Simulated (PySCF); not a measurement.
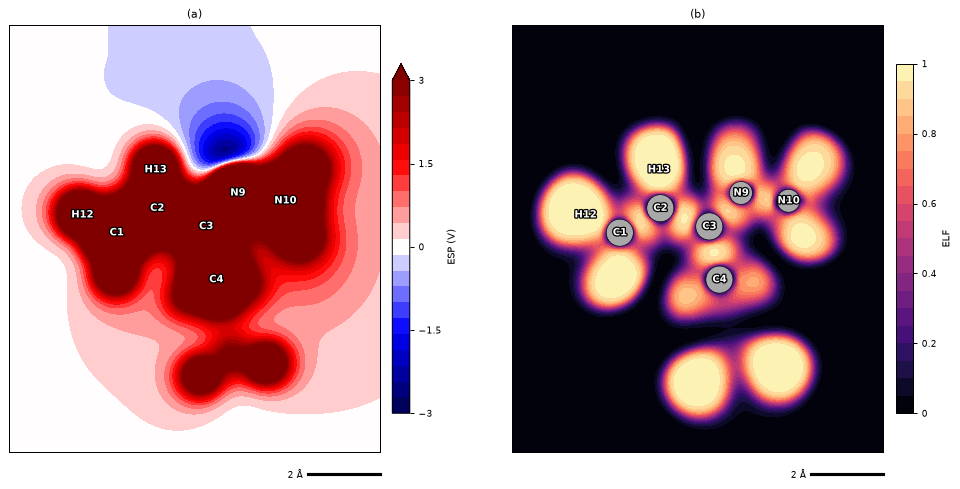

C8H16N2. (a) molecular electrostatic potential; (b) ELF on the plane of atoms C3, N9 and N10. Grey discs cover the atomic cores in the ELF map.

Geometry: GFN2-xTB.

Theory: PBE0/pcSseg-1, SCF density, gas phase, non-relativistic in PySCF.

```xyz
26

C     0.7814   -2.5612    1.4592
C     1.3221   -1.3575    1.6175
C     0.7195   -0.0642    1.3355
C    -0.6220    0.0412    0.6511
C    -0.5702    0.1795   -0.8882
C     0.1869    1.4436   -1.2997
C    -2.0082    0.2665   -1.4096
C     0.1152   -1.0377   -1.5100
N     1.4114    0.9195    1.7805
N     1.0740    2.2076    1.6248
H    -0.2081   -2.7194    1.0665
H     1.3234   -3.4513    1.7291
H     2.3161   -1.2722    2.0368
H    -1.1616    0.9063    1.0542
H    -1.2093   -0.8438    0.8982
H     1.2008    1.4333   -0.9086
H    -0.3174    2.3368   -0.9360
H     0.2406    1.5081   -2.3845
H    -2.5231    1.1276   -0.9872
H    -2.0116    0.3666   -2.4927
H    -2.5688   -0.6287   -1.1484
H    -0.4230   -1.9508   -1.2679
H     0.1427   -0.9383   -2.5932
H     1.1352   -1.1331   -1.1466
H     1.5271    2.7959    2.3088
H     0.1060    2.4483    1.4236
```

**What does the map show?**

The plane passes through C, N and H nuclei.
C–N (1.28 Å): the ELF peaks at about 0.90 between the atoms: a covalent bond.
C–C (1.33 Å): the ELF peaks at about 0.95 between the atoms; a multiple bond.
N–N (1.34 Å): the ELF peaks at about 0.90 between the atoms, as expected for a covalent bond.
C–C (1.45 Å): the ELF peaks at about 0.95 between the atoms (a covalent bond).
C–C (1.51 Å): the ELF peaks at about 0.95 between the atoms, as expected for a shared electron pair.
The ELF also peaks beside N9, away from the bonds: lone-pair regions.
Outside the dense part of the molecule the potential is most negative (−2.5 V) near N9.

The PBE0/pcSseg-1 NMR shielding run behind this (26 atoms in its input) needed 75 s of wall time on one thread of Arm Neoverse V1, with a peak memory of 1.2 GiB. The host was shared, so the time is rough.
